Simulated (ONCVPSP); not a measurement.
**How the qcut of the s channel shapes an ONCV potential for Cr**

Aim: generate and test one potential in full, then change the qcut of the s channel and see what happens to hardness, ghosts and transferability.

Program: ONCVPSP 4.0.1. Reference atom: PBE, non-relativistic, spherical and spin-unpolarised. All values are calculated.

## Step 1: Starting point

The settings as typed:

```
element                 : chromium (Cr, Z = 24)
type                    : optimised norm-conserving Vanderbilt (ONCV)
frozen core             : [Ne]
valence charge          : 14
reference configuration : 3s2 3p6 3d5 4s1
partial waves           : 3s+4s: rc 1.60 bohr, ncon 3, nbas 7, qcut 6.5 1/bohr, 3 projectors, debl 2.2 Ha; 3p: rc 1.45 bohr, ncon 5, nbas 8, qcut 11.4 1/bohr, 2 projectors, debl 1.9 Ha; 3d: rc 1.75 bohr, ncon 3, nbas 8, qcut 7.9 1/bohr, 2 projectors, debl 1.1 Ha
local potential         : polynomial inside 1.30 bohr (lpopt 3, dvloc0 0 Ha)
core correction         : Teter function, fcfact 1.75, rcfact 1.1
```

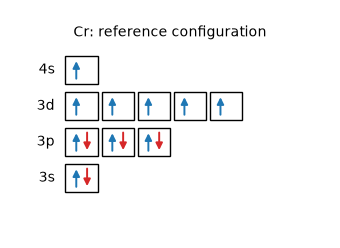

The outer shells as boxes. The arrows follow Hund's rule for the drawing; the calculation itself is spin-unpolarised.

An earlier all-electron run gives the scale for the radii.

All-electron outer shells of the reference configuration (PBE, non-relativistic, ld1.x):

```
shell  level (eV)  outermost node (bohr)  outermost maximum (bohr)
   2p     -558.96                      –                      0.20
   3s      -72.51                   0.36                      0.79
   3p      -45.10                   0.33                      0.80
   4s       -3.91                   1.13                      2.78
   3d       -2.99                      –                      0.84
   4p       -0.98                   1.25                      3.94
```

## Step 2: Generation of the first potential

File Cr.dat:

```
# ATOM AND REFERENCE CONFIGURATION
# atsym  z   nc   nv     iexc    psfile
  Cr 24.00    3    4        4      upf
#
#   n    l    f
    1    0    2.00
    2    0    2.00
    2    1    6.00
    3    0    2.00
    3    1    6.00
    3    2    5.00
    4    0    1.00
#
# PSEUDOPOTENTIAL AND OPTIMIZATION
# lmax
    2
#
#   l,   rc,      ep,       ncon, nbas, qcut
    0    1.60    0.00    3    7    6.50
    1    1.45    0.00    5    8   11.40
    2    1.75    0.00    3    8    7.90
#
# LOCAL POTENTIAL
# lloc, lpopt,  rc(5),   dvloc0
    4    3    1.30    0.00
#
# VANDERBILT-KLEINMAN-BYLANDER PROJECTORs
# l, nproj, debl
    0    3    2.20
    1    2    1.90
    2    2    1.10
#
# MODEL CORE CHARGE
# icmod, fcfact, rcfact
    3    1.75    1.10
#
# LOG DERIVATIVE ANALYSIS
# epsh1, epsh2, depsh
   -4.00    5.00    0.02
#
# OUTPUT GRID
# rlmax, drl
    6.00    0.01
#
# TEST CONFIGURATIONS
# ncnf
    4
# nvcnf
#   n    l    f
    4
    3    0    2.00
    3    1    6.00
    3    2    5.00
    4    0    0.00
#
    4
    3    0    2.00
    3    1    6.00
    3    2    4.00
    4    0    0.00
#
    4
    3    0    2.00
    3    1    6.00
    3    2    3.00
    4    0    0.00
#
    5
    3    0    2.00
    3    1    6.00
    3    2    4.00
    4    0    1.00
    4    1    1.00
#
```

Launch:

```bash
$ oncvpspnr.x < Cr.dat > Cr.out
```

The output, Cr.out (without the consistency checks and plot data):

```text
ONCVPSP  (Optimized Norm-Conservinng Vanderbilt PSeudopotential)
scalar-relativistic version 4.0.1

#   n    l    f        energy (Ha)
    1    0    2.00    -2.1439640E+02
    2    0    2.00    -2.4173356E+01
    2    1    6.00    -2.0541235E+01
    3    0    2.00    -2.6647706E+00
    3    1    6.00    -1.6574896E+00
    3    2    5.00    -1.1005728E-01
    4    0    1.00    -1.4379775E-01

Reference configufation results
  iterations    35
  all-electron total energy (Ha)   -1.04403008D+03

Begin loop to  construct optimized pseudo wave functions
and semi-local pseudopoentials for all angular momenta

   Wellstate for l =  0  n =  5
     eigenvalue =   2.0562
     asymptotic potential =   2.5562
     half-point radius =  2.8956

Calculating optimized projector #   1

 for l=   0

    Fraction of norm inside rc  0.960453
    Optimizing pswf for qcut=   6.50 a_B^-1,  ecut=  21.11 Ha
    Residual kinetic energy error=  5.33D-06 Ha

    Energy error per electron        Cutoff
         Ha          eV             Ha
         0.01000     0.27211        7.18
         0.00100     0.02721        9.31
         0.00010     0.00272       12.36
         0.00001     0.00027       19.65

Calculating optimized projector #   2

 for l=   0

    Fraction of norm inside rc  0.043615
    Optimizing pswf for qcut=   6.50 a_B^-1,  ecut=  21.11 Ha
    Residual kinetic energy error=  7.67D-06 Ha

    Energy error per electron        Cutoff
         Ha          eV             Ha
         0.01000     0.27211        4.98
         0.00100     0.02721        7.38
         0.00010     0.00272       15.22
         0.00001     0.00027       20.52

Calculating optimized projector #   3

 for l=   0

    Fraction of norm inside rc  0.144182
    Optimizing pswf for qcut=   6.50 a_B^-1,  ecut=  21.11 Ha
    Residual kinetic energy error=  1.42D-04 Ha

    Energy error per electron        Cutoff
         Ha          eV             Ha
         0.01000     0.27211        7.13
         0.00100     0.02721       15.31
         0.00010     0.00272       22.27
         0.00001     0.00027       48.29

   Wellstate for l =  1  n =  4
     eigenvalue =   0.2425
     asymptotic potential =   0.7425
     half-point radius =  3.6984

Calculating optimized projector #   1

 for l=   1

    Fraction of norm inside rc  0.883733
    Optimizing pswf for qcut=  11.41 a_B^-1,  ecut=  65.10 Ha
    Residual kinetic energy error=  9.37D-08 Ha

    Energy error per electron        Cutoff
         Ha          eV             Ha
         0.01000     0.27211       19.37
         0.00100     0.02721       24.81
         0.00010     0.00272       37.37
         0.00001     0.00027       50.77

Calculating optimized projector #   2

 for l=   1

    Fraction of norm inside rc  0.058699
    Optimizing pswf for qcut=  11.41 a_B^-1,  ecut=  65.10 Ha
    Residual kinetic energy error=  2.45D-08 Ha

    Energy error per electron        Cutoff
         Ha          eV             Ha
         0.01000     0.27211       15.36
         0.00100     0.02721       21.26
         0.00010     0.00272       26.55
         0.00001     0.00027       44.40

   Wellstate for l =  2  n =  4
     eigenvalue =   0.9899
     asymptotic potential =   1.4899
     half-point radius =  3.0696

Calculating optimized projector #   1

 for l=   2

    Fraction of norm inside rc  0.711712
    Optimizing pswf for qcut=   7.90 a_B^-1,  ecut=  31.17 Ha
    Residual kinetic energy error=  2.73D-05 Ha

    Energy error per electron        Cutoff
         Ha          eV             Ha
         0.01000     0.27211       21.69
         0.00100     0.02721       25.72
         0.00010     0.00272       29.37
         0.00001     0.00027       80.09

Calculating optimized projector #   2

 for l=   2

    Fraction of norm inside rc  0.186648
    Optimizing pswf for qcut=   7.90 a_B^-1,  ecut=  31.17 Ha
    Residual kinetic energy error=  9.78D-05 Ha

    Energy error per electron        Cutoff
         Ha          eV             Ha
         0.01000     0.27211       22.89
         0.00100     0.02721       27.38
         0.00010     0.00272       31.33
         0.00001     0.00027       77.32

Construct Vanderbilt / Kleinmman-Bylander projectors

B matrix Hermiticity error, ll=   0
   1   2   -6.5717E-10
   1   3   -1.3457E-08
   2   3   -7.4141E-09

  Orthonormal projector coefficients  4.7585E+00  9.4473E-01 -2.3336E-01

B matrix Hermiticity error, ll=   1
   1   2    1.4967E-09

  Orthonormal projector coefficients -1.7790E+00 -5.2945E-02

B matrix Hermiticity error, ll=   2
   1   2    5.5982E-09

  Orthonormal projector coefficients -5.0185E+00 -1.5333E+00

Model core correction analysis
  based on d2Exc/dn_idn_j

d2excae - all-electron derivatives

   -4.124406D-02   -3.794559D-02   -2.378357D-02   -1.765712D-03
   -3.794591D-02   -3.606393D-02   -2.371091D-02   -2.166078D-03
   -2.378408D-02   -2.371121D-02   -2.143460D-02   -9.695319D-03
   -1.765365D-03   -2.165332D-03   -9.691151D-03   -3.325358D-02

d2excps - pseudofunction derivatives with no core correction

   -5.211030D-02   -3.974691D-02   -2.213319D-02   -2.601160D-03
   -3.974785D-02   -3.799929D-02   -2.433698D-02   -2.292437D-03
   -2.213313D-02   -2.433716D-02   -2.306313D-02   -9.435619D-03
   -2.601823D-03   -2.291714D-03   -9.431452D-03   -3.328408D-02

rms 2nd derivative error    2.944947E-03

rmatch, rhocmatch    0.4766   24.4162

Teter function model core charge with specified parameters

d2excps - pseudofunction derivatives with core correction

   -4.521411D-02   -3.879567D-02   -2.209785D-02   -2.168409D-03
   -3.879599D-02   -3.755235D-02   -2.427327D-02   -2.237090D-03
   -2.209811D-02   -2.427347D-02   -2.305293D-02   -9.434077D-03
   -2.168113D-03   -2.236362D-03   -9.429910D-03   -3.325682D-02

rms 2nd derivative error    1.342305E-03

Pseudoatom total energy  -85.264858

Diagnostic tests using Vanderbilt-Kleinman-Bylander pseudopotentials
  1 or more projectors used as specified by nproj input data

   l    rcore       rmatch      e in        delta e   norm test  slope test

   0   1.6053159   1.6540567  -2.6647706   0.0000110   1.0000218   1.0000246
   0   1.6053159   1.6540567  -0.1437977   0.0000022   1.0000210   0.9999962
   0   1.6053159   1.6540567   2.0562022   0.0000475   1.0000037   1.0000037

   1   1.4500896   1.4941174  -1.6574896   0.0000000   1.0000000   1.0000000
   1   1.4500896   1.4941174   0.2425104  -0.0000000   1.0000000   1.0000000

   2   1.7560230   1.8093397  -0.1100573  -0.0000559   0.9999285   0.9997345
   2   1.7560230   1.8093397   0.9899427  -0.0000447   1.0000848   1.0000848

 Testing for bound ghosts
   n   l    E NL Schr. Eq   E Basis Diag.   E Cutoff

   1   0       -2.664760       -2.664770    102.59
   2   0       -0.143796       -0.054991    102.59

   2   1       -1.657490       -1.657453    144.35

   3   2       -0.110113       -0.105493    111.69

 Testing for highly-localized positive-energy ghosts
       l    <radius>/rc     E Basis Diag.   E Cutoff

Test configuration 0

   n   l     f        eae           eps        diff
   1   0  2.0000 -214.39639632
   2   0  2.0000  -24.17335588
   2   1  6.0000  -20.54123515
   3   0  2.0000   -2.66477058   -2.66475958    1.10D-05
   3   1  6.0000   -1.65748961   -1.65748961    0.00D+00
   3   2  5.0000   -0.11005728   -0.11011315   -5.59D-05
   4   0  1.0000   -0.14379775   -0.14379551    2.24D-06

    Total energies and differences
      AE_ref= -1.04403008D+03  AE_tst= -1.04403008D+03  dif=  0.00D+00
      PS_ref= -8.52648582D+01  PS_tst= -8.52648582D+01  dif=  9.24D-13
      PSP excitation error= -9.24D-13

Test configuration 1

   n   l     f        eae           eps        diff
   1   0  2.0000 -214.65422355
   2   0  2.0000  -24.42176056
   2   1  6.0000  -20.79048061
   3   0  2.0000   -2.92106962   -2.92189547   -8.26D-04
   3   1  6.0000   -1.91505731   -1.91522811   -1.71D-04
   3   2  5.0000   -0.36500428   -0.36555887   -5.55D-04

    Total energies and differences
      AE_ref= -1.04403008D+03  AE_tst= -1.04378095D+03  dif=  2.49D-01
      PS_ref= -8.52648582D+01  PS_tst= -8.50159336D+01  dif=  2.49D-01
      PSP excitation error=  2.05D-04

Test configuration 2

   n   l     f        eae           eps        diff
   1   0  2.0000 -215.18243194
   2   0  2.0000  -24.96574695
   2   1  6.0000  -21.33286502
   3   0  2.0000   -3.44390464   -3.44325750    6.47D-04
   3   1  6.0000   -2.43165644   -2.43090746    7.49D-04
   3   2  4.0000   -0.84524280   -0.84326436    1.98D-03

    Total energies and differences
      AE_ref= -1.04403008D+03  AE_tst= -1.04318732D+03  dif=  8.43D-01
      PS_ref= -8.52648582D+01  PS_tst= -8.44223931D+01  dif=  8.42D-01
      PSP excitation error=  2.95D-04

Test configuration 3

psatom: WARNING lschvkbb convergence error n,l,iter=   3   2   3
ea(ii),et,emin,emax -1.101131E-01 -1.211245E-01 -1.211245E-01 -1.211245E-01
run_config: WARNING for fully non-local PS atom, stg. 1
 WARNING no output for configuration 4

Test configuration 4

   n   l     f        eae           eps        diff
   1   0  2.0000 -214.59942425
   2   0  2.0000  -24.39525449
   2   1  6.0000  -20.76119822
   3   0  2.0000   -2.86977888   -2.86692207    2.86D-03
   3   1  6.0000   -1.85742995   -1.85556677    1.86D-03
   3   2  4.0000   -0.28010758   -0.27719767    2.91D-03
   4   0  1.0000   -0.21042211   -0.21078646   -3.64D-04
   4   1  1.0000   -0.07774096   -0.07785846   -1.17D-04

    Total energies and differences
      AE_ref= -1.04403008D+03  AE_tst= -1.04389642D+03  dif=  1.34D-01
      PS_ref= -8.52648582D+01  PS_tst= -8.51322026D+01  dif=  1.33D-01
      PSP excitation error=  1.00D-03
```

The banner says scalar-relativistic, but this is the non-relativistic program.

It took 9.2 s on 1 thread, shared host.

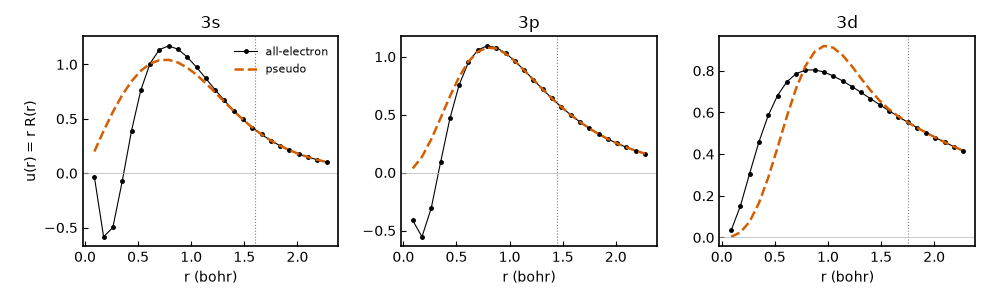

All-electron and pseudo partial waves (3s, 3p, 3d), with the matching radii dotted. The curves join 26 sampled radii, too few to resolve the innermost nodes.

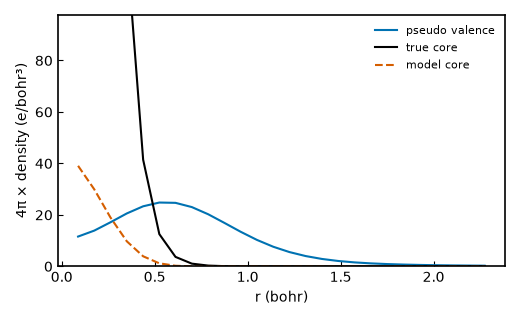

Valence density, true core and model core. The true core is left out near the nucleus, where the program caps it.

## Step 3: Transferability, from the output's test configurations

1 test gave no usable energy difference (3s2 3p6 3d3 4s0).

The tests as a table, with energies relative to 3s2 3p6 3d5 4s1.

```tsv
valence configuration	charge	ΔE all-electron (eV)	error AE − PS (meV)
3s2 3p6 3d5 4s0	+1	6.779	+5.6
3s2 3p6 3d4 4s0	+2	22.933	+8.0
3s2 3p6 3d4 4s1 4p1	0	3.637	+27
```

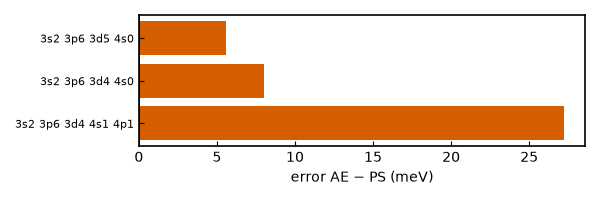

Error of the potential in each test configuration.

(Continued in part 2 of 3.)
